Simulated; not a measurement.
Input

```
crystal:
  periodic: [false, false, false]
  atoms:
    - {symbol: Al, position_ang: [-1.256686, 2.700288, -1.334814]}
    - {symbol: C, position_ang: [0.873731, -1.877224, 0.930228]}
    - {symbol: N, position_ang: [0.331337, -0.711439, 0.353776]}
    - {symbol: Si, position_ang: [-0.255943, 0.551124, -0.270034]}
    - {symbol: H, position_ang: [-1.246737, 2.479758, -2.877633]}
    - {symbol: H, position_ang: [-1.610184, 3.658547, -0.157620]}
    - {symbol: H, position_ang: [0.270797, -2.747969, 0.658016]}
    - {symbol: H, position_ang: [1.893504, -2.036937, 0.569142]}
    - {symbol: H, position_ang: [0.895197, -1.790049, 2.019362]}
basis:
  gaussian: {orbitals: def2-TZVPP}
total_charge: 1
hamiltonian: {xc: pbe0, dispersion: d4}
output: {orbitals: {seedname: orbitals}}
```

Command:

```sh
dft run in.yaml --threads 2 --pin off --events-out ev --progress --plain --max-ram 4352MiB
```

Geometry: PBE0-D4/def2-TZVP.

Computed with an electronic-structure code, RKS PBE0-D4/def2-TZVPP.

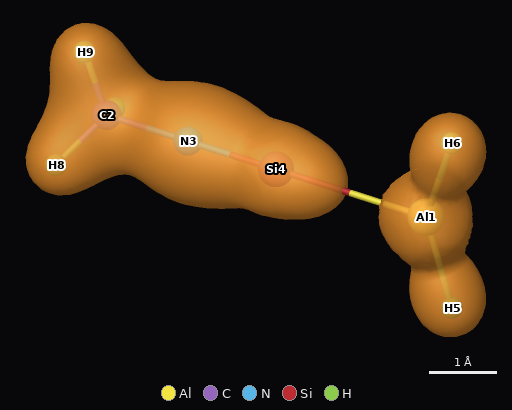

CH5AlNSi (charge +1). Isosurface of the total electron density at 0.4 e/Å³ (orange), seen at a tilt.

Q: Which contacts does the surface bridge?

A: At this value the surface falls into two separate pieces. It bridges the sampled C–N (1.41 Å), Si–N (1.53 Å) and C–H (1.09 Å) contacts, where the density stays above the isovalue. It is pinched off along the sampled Al–Si (2.60 Å) contacts. On the grid the lowest density along these lines, outside the cores, is 1.8 e/Å³ (C–N, 1.41 Å), 1.3 e/Å³ (Si–N, 1.53 Å), 0.26 e/Å³ (Al–Si, 2.60 Å) and 1.9 e/Å³ (C–H, 1.09 Å).

Time and hardware: the PBE0-D4/def2-TZVPP run behind this (9 atoms in its input) needed 4.2 s (wall time) on 2 threads of Intel Xeon Platinum 8259CL. The host was shared with other jobs. The program was a development build.
